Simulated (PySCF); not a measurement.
## NMR shielding calculation of C3H17FO5Si7

The run: NMR shielding calculation of C3H17FO5Si7, SMILES C=C[Si@@H]1O[Si@H]([SiH3])O[SiH2]O[Si@](C)(F)O[Si@@H]([SiH3])O1. Method and program: GIAO PBE0/6-31G* NMR shielding, non-relativistic, gas phase (PySCF 2.14.0).

The geometry comes from this level: GFN2-xTB. Figures and captions count atoms from 1; the log counts them from 0 in places.

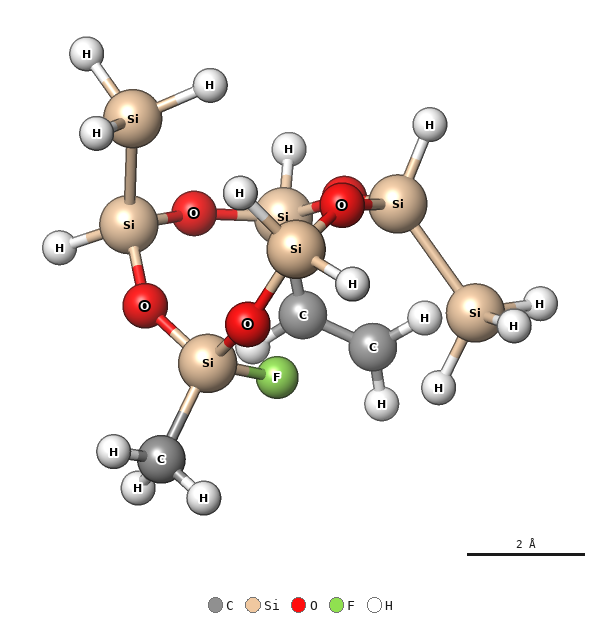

Figure 1. The structure (ball-and-stick view, seen at a tilt). Bond lengths as drawn: C–C 1.32 Å, C–H 1.08 Å, C–Si 1.88 Å, F–Si 1.62 Å, H–Si 1.46 to 1.48 Å, O–Si 1.60 to 1.64 Å and Si–Si 2.29 Å.

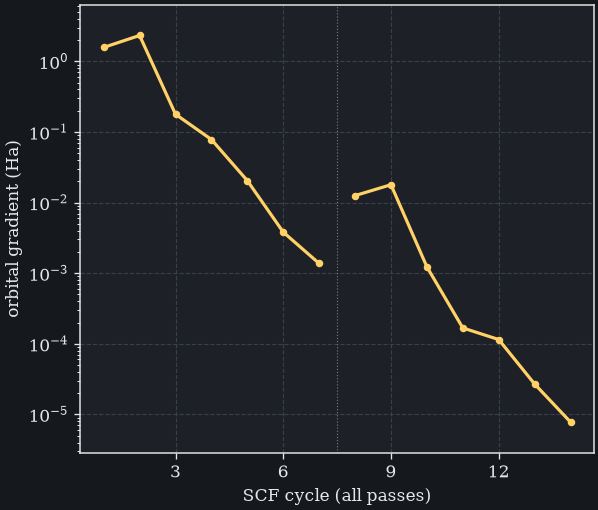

Figure 2. Convergence of the self-consistent field: orbital gradient against the SCF cycle. The dotted line marks the change from a coarse to the final integration grid. The first 7 cycles use a coarse grid, the final grid takes over at cycle 8, and the field converges after 14 cycles in all.

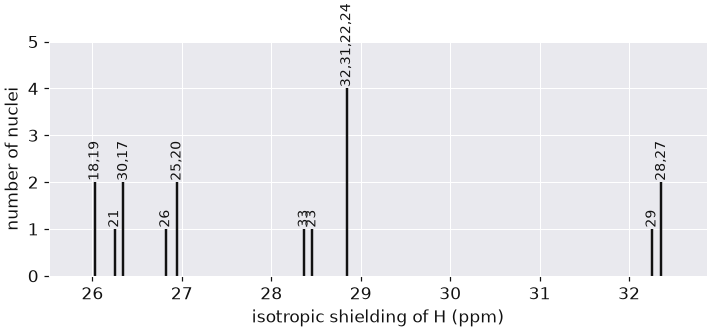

Figure 3. Isotropic shieldings of the hydrogen nuclei in this fixed geometry, labelled by atom number; shielding grows to the right, so chemical shift grows to the left. The least shielded is H18 (26.0 ppm), the most shielded H27 (32.4 ppm).

The input and output of the run follow.

**Input file**
```
{"job": {"xc": "PBE0", "basis": "6-31G*", "kind": "nmr", "pop": false}, "charge": 0, "multiplicity": 1}
C      2.566645    -1.449380     2.329203
C      1.507705    -2.059886     1.820520
Si     1.152152    -2.235962    -0.015878
O      1.691653    -0.953847    -0.840876
Si     2.000319     0.551026    -1.356481
Si     2.961911     1.799531     0.306683
O      0.619977     1.262753    -1.868650
Si    -0.659705     2.210893    -1.658671
O     -1.388791     1.935184    -0.232890
Si    -1.618270     0.861536     0.942576
C     -2.751916     1.567380     2.262134
F     -0.158960     0.571185     1.571810
O     -2.191968    -0.519590     0.371741
Si    -1.929872    -1.867927    -0.524200
Si    -2.144161    -1.419304    -2.760500
O     -0.440196    -2.438535    -0.243831
H      3.313081    -0.995216     1.696705
H      2.736351    -1.366350     3.392121
H      0.790125    -2.499217     2.502965
H      1.748303    -3.387554    -0.685482
H      2.663833     0.307741    -2.642713
H      3.037013     3.224251    -0.068009
H      2.334599     1.770281     1.633832
H      4.366299     1.403545     0.532537
H     -0.215551     3.594137    -1.541494
H     -1.594374     1.872427    -2.721413
H     -2.848152     0.879731     3.095189
H     -2.360068     2.503741     2.644119
H     -3.745844     1.757731     1.873033
H     -2.776141    -2.821395     0.200093
H     -3.246890    -0.490501    -3.070548
H     -2.482383    -2.653566    -3.494527
H     -0.953663    -0.883023    -3.437180
```

The first line tells a small driver script what to run in PySCF; the rest is the geometry in Å.

Command:
```bash
OMP_NUM_THREADS=1 python <driver script> task.json out
```

**Output**
```
coarse grid: 31688 points
cycle   1  E = -2625.5307853579  dE =  2.297e+00  |g| = 1.575e+00  |ddm| = 5.520e+00
cycle   2  E = -2624.9566986118  dE =  5.741e-01  |g| = 2.327e+00  |ddm| = 3.101e+00
cycle   3  E = -2625.9862564701  dE = -1.030e+00  |g| = 1.783e-01  |ddm| = 2.106e+00
cycle   4  E = -2625.9926076890  dE = -6.351e-03  |g| = 7.815e-02  |ddm| = 2.494e-01
cycle   5  E = -2625.9938244182  dE = -1.217e-03  |g| = 2.045e-02  |ddm| = 6.984e-02
cycle   6  E = -2625.9939136042  dE = -8.919e-05  |g| = 3.817e-03  |ddm| = 1.946e-02
cycle   7  E = -2625.9939168539  dE = -3.250e-06  |g| = 1.373e-03  |ddm| = 4.887e-03
final grid: 276080 points
cycle   8  E = -2625.8181620488  dE = -2.116e-05  |g| = 1.256e-02  |ddm| = 3.059e-02
cycle   9  E = -2625.8181303521  dE =  3.170e-05  |g| = 1.790e-02  |ddm| = 2.370e-02
cycle  10  E = -2625.8181951290  dE = -6.478e-05  |g| = 1.231e-03  |ddm| = 1.412e-02
cycle  11  E = -2625.8181954898  dE = -3.608e-07  |g| = 1.677e-04  |ddm| = 1.184e-03
cycle  12  E = -2625.8181954938  dE = -4.025e-09  |g| = 1.149e-04  |ddm| = 2.679e-04
cycle  13  E = -2625.8181954969  dE = -3.054e-09  |g| = 2.695e-05  |ddm| = 1.203e-04
cycle  14  E = -2625.8181954971  dE = -1.701e-10  |g| = 7.789e-06  |ddm| = 2.843e-05
converged SCF energy = -2625.8181954971

GIAO shielding tensors (ppm)
atom      isotropic    diamagn.    paramagn.     s11        s22        s33       span
  0 C       65.847     261.144    -195.297    -48.403     65.590    180.354    228.757
  1 C       66.066     261.188    -195.121    -38.219     59.937    176.481    214.700
  2 Si     447.819     886.916    -439.096    427.613    454.120    461.724     34.111
  3 O      236.924     404.932    -168.008    163.587    237.848    309.337    145.750
  4 Si     421.075     886.574    -465.499    391.581    418.406    453.238     61.657
  5 Si     503.842     886.204    -382.363    496.573    498.761    516.191     19.617
  6 O      228.854     403.750    -174.896    176.819    208.387    301.355    124.535
  7 Si     440.579     887.290    -446.711    429.056    442.403    450.278     21.223
  8 O      239.397     403.520    -164.123    181.679    263.518    272.994     91.316
  9 Si     461.380     889.582    -428.202    437.413    444.621    502.106     64.693
 10 C      199.050     253.530     -54.481    194.348    195.408    207.393     13.045
 11 F      312.494     484.232    -171.738    271.809    286.256    379.416    107.607
 12 O      228.788     404.829    -176.041    166.983    252.942    266.439     99.457
 13 Si     417.671     885.753    -468.082    391.829    412.756    448.429     56.600
 14 Si     502.356     884.528    -382.173    494.096    500.270    512.701     18.605
 15 O      230.878     403.055    -172.177    191.072    230.809    270.752     79.679
 16 H       26.354      35.992      -9.638     21.599     27.369     30.094      8.495
 17 H       26.009      31.136      -5.127     22.801     26.094     29.133      6.332
 18 H       26.043      32.876      -6.833     22.955     26.255     28.920      5.965
 19 H       26.966      30.082      -3.116     23.107     24.363     33.428     10.321
 20 H       26.247      30.519      -4.271     22.993     23.117     32.632      9.640
 21 H       28.861      31.856      -2.994     25.061     27.070     34.453      9.392
 22 H       28.452      36.550      -8.098     25.119     28.598     31.640      6.521
 23 H       28.895      31.078      -2.184     25.449     26.803     34.432      8.984
 24 H       26.923      32.073      -5.151     23.075     24.335     33.358     10.284
 25 H       26.818      33.682      -6.864     23.216     25.182     32.056      8.839
 26 H       32.370      31.789       0.581     27.429     30.353     39.326     11.897
 27 H       32.352      31.594       0.758     27.347     30.285     39.424     12.077
 28 H       32.255      29.982       2.272     27.314     30.159     39.290     11.975
 29 H       26.340      30.081      -3.740     22.627     23.407     32.987     10.360
 30 H       28.814      31.682      -2.868     25.257     27.406     33.779      8.522
 31 H       28.794      29.331      -0.538     25.446     26.084     34.850      9.404
 32 H       28.366      34.445      -6.078     24.581     28.682     31.836      7.255
```

**Key numbers**

| quantity | value |
| --- | --- |
| outcome | converged |
| total energy | −2625.818195 hartree |
| HOMO | −7.74 eV |
| LUMO | −0.21 eV |
| dipole moment | 1.37 D |
| isotropic shielding, C | 65.8 to 199.0 ppm |
| isotropic shielding, Si | 417.7 to 503.8 ppm |
| isotropic shielding, O | 228.8 to 239.4 ppm |
| isotropic shielding, F | 312.5 ppm |
| isotropic shielding, H | 26.0 to 32.4 ppm |
| hardware | 1 CPU thread, shared host |
| wall time | 2.8 min |
| peak memory | 1.9 GiB |

Hardware: one thread of Arm Neoverse V1. The machine was shared with other jobs.
